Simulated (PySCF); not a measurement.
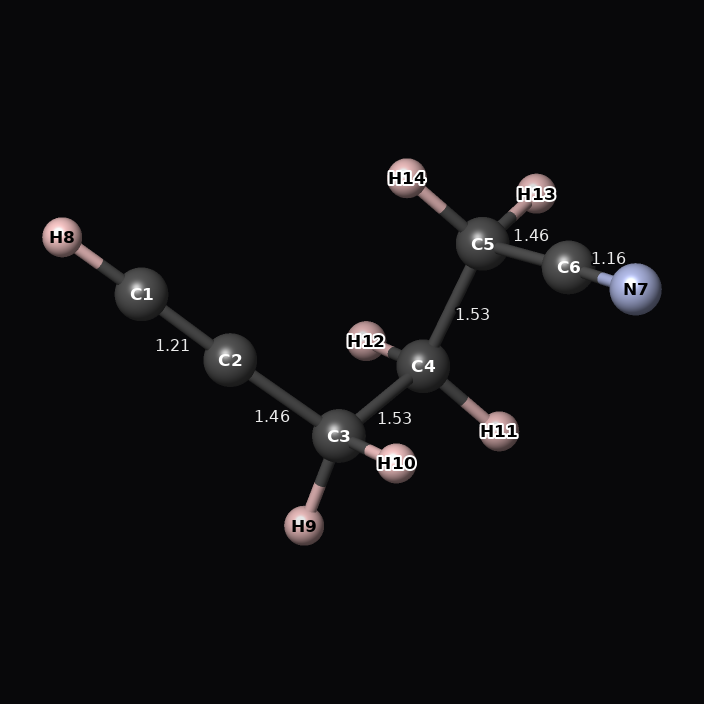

The numbers beside the sticks are distances in Å. Sticks don't show bond order. The computed structure is the end point of a PBE0-D3(BJ)/def2-SVP optimisation. No frequency run is at hand to confirm it as a minimum.

Question: Which of the marked bonds are single, double, triple or aromatic?

Answer: C1–C2 triple; C2–C3 single; C3–C4 single; C4–C5 single; C5–C6 single; C6–N7 triple.

Question: Give the structure as SMILES.

Answer: C#CCCCC#N

Time and hardware: the PBE0-D3(BJ)/def2-SVP geometry optimisation behind this (14 atoms in its input) took 38 s on one thread (processor not recorded).
